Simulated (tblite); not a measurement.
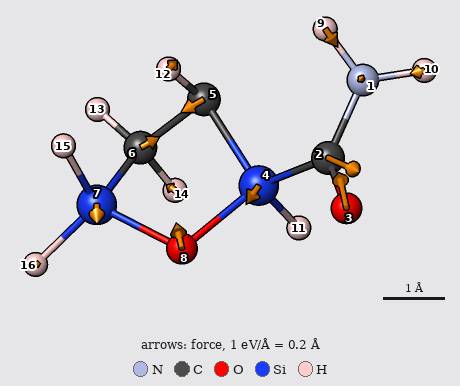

Starting geometry of C3H8NO2Si2 (multiplicity 2) with the computed forces as orange arrows. Style: ball-and-stick. Shown at a tilt.

Computed with tblite 0.8.0, GFN2-xTB geometry optimisation, gas phase. 

Is this structure relaxed? If not, where do the atoms go?

It isn't relaxed: the largest force vector, on C2, is 6.38 eV/Å. The final displacements have little in common with the starting forces (cosine between the two patterns 0.29). After 222 geometry steps the energy has fallen by 59.7 kcal/mol. The largest move after the best rigid fit is that of H12, 2.71 Å. Largest moves by element: H 2.71 Å, O 2.58 Å, N 1.09 Å, C 1.00 Å, Si 0.46 Å. Some distances before and after: C2–Si4 1.811 → 1.922 Å, Si7–O8 1.728 → 1.628 Å, C2–O3 1.298 → 1.215 Å, Si4–O8 1.744 → 1.662 Å. Among the angles between lasting bonds that change: Si4–C5–H12 108.2° → 127.1°, Si4–O8–Si7 102.7° → 119.1°, Si4–C5–C6 98.2° → 114.4°. Among other motions, torsion angles change about C2–Si4 by about 135°, N1–C2 by about 60°. The run took 1.5 s on 1 thread of Arm Neoverse V2, on a shared host.
